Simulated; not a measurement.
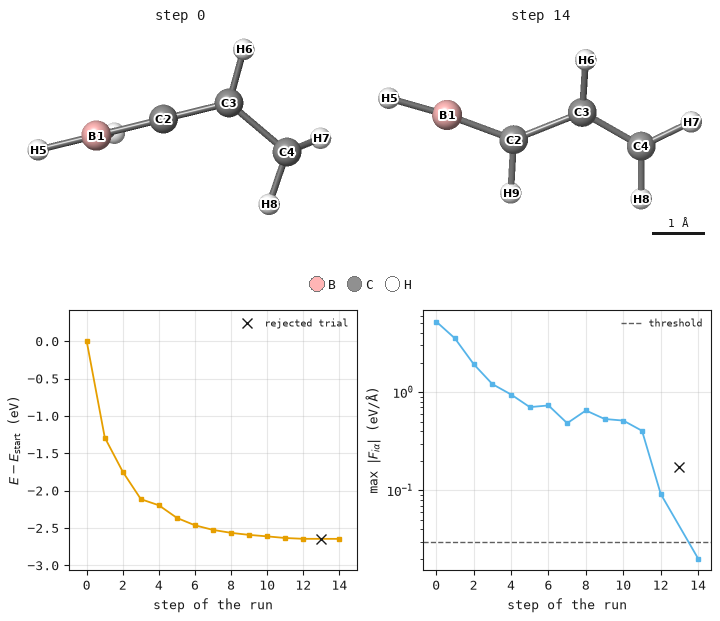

First and last geometry of a relaxation of C₃H₅B, with the history of the run. Style: ball-and-stick. Shown at a tilt.



Computed with an electronic-structure code, RKS PBE-D4/def2-SVP.

Input file:
```yaml
crystal:
  periodic: [false, false, false]
  atoms:
    - {symbol: B, position_ang: [-0.668699, 1.784582, -1.437384]}
    - {symbol: C, position_ang: [-0.022234, 0.915548, -0.627786]}
    - {symbol: C, position_ang: [0.607923, 0.066158, 0.163336]}
    - {symbol: C, position_ang: [0.012216, -1.148355, 0.781749]}
    - {symbol: H, position_ang: [-1.227397, 2.539237, -2.139413]}
    - {symbol: H, position_ang: [1.660659, 0.240941, 0.405740]}
    - {symbol: H, position_ang: [0.574478, -2.038047, 0.476955]}
    - {symbol: H, position_ang: [-1.033759, -1.266777, 0.504018]}
    - {symbol: H, position_ang: [-0.359206, 0.914334, -2.122499]}
basis:
  gaussian: {orbitals: def2-SVP}
hamiltonian: {xc: pbe, dispersion: d4}
relax: {f_tol: 0.03, max_steps: 250}
```

Launched with:
```bash
dft run in.yaml --threads 2 --pin off --events-out ev --progress --plain --max-ram 4352MiB
```

**What do the curves and the structures tell?**

It converged. The largest move after the best rigid fit is that of H9, 1.45 Å. Largest moves by element: H 1.45 Å, C 0.53 Å, B 0.44 Å. Among the contacts that change: B1–H9 1.150 → 2.056 Å, C2–H9 1.532 → 1.117 Å, C2–C3 1.321 → 1.454 Å, C3–C4 1.487 → 1.355 Å. New bonds form: C2–H9 (1.53 → 1.12 Å). Bonds break: B1–H9 (1.15 → 2.06 Å). Bond angles that change, for instance: B1–C2–C3 179.9° → 135.4°, C3–C4–H7 110.0° → 121.1°, C3–C4–H8 111.6° → 121.6°. Over 13 accepted moves (14 points after the start) the energy falls by 2.644 eV. The largest force component goes from 5.2 to 0.02 eV/Å. The line search rejected the trial step at point 13 of the run, counted from 0. The run took 7 s on 2 threads of AMD EPYC 9B45, with other jobs on the host.

| step | E − E(0), eV | largest force component, eV/Å | note |
| --- | --- | --- | --- |
| 0 | 0.0000 | 5.2191 |  |
| 1 | -1.2875 | 3.5184 |  |
| 2 | -1.7471 | 1.9274 |  |
| 3 | -2.1126 | 1.2067 |  |
| 4 | -2.1950 | 0.9455 |  |
| 5 | -2.3640 | 0.7039 |  |
| 6 | -2.4628 | 0.7317 |  |
| 7 | -2.5243 | 0.4827 |  |
| 8 | -2.5637 | 0.6506 |  |
| 9 | -2.5909 | 0.5328 |  |
| 10 | -2.6108 | 0.5132 |  |
| 11 | -2.6326 | 0.4040 |  |
| 12 | -2.6435 | 0.0919 |  |
| 13 | -2.6429 | 0.1715 | rejected |
| 14 | -2.6441 | 0.0202 |  |
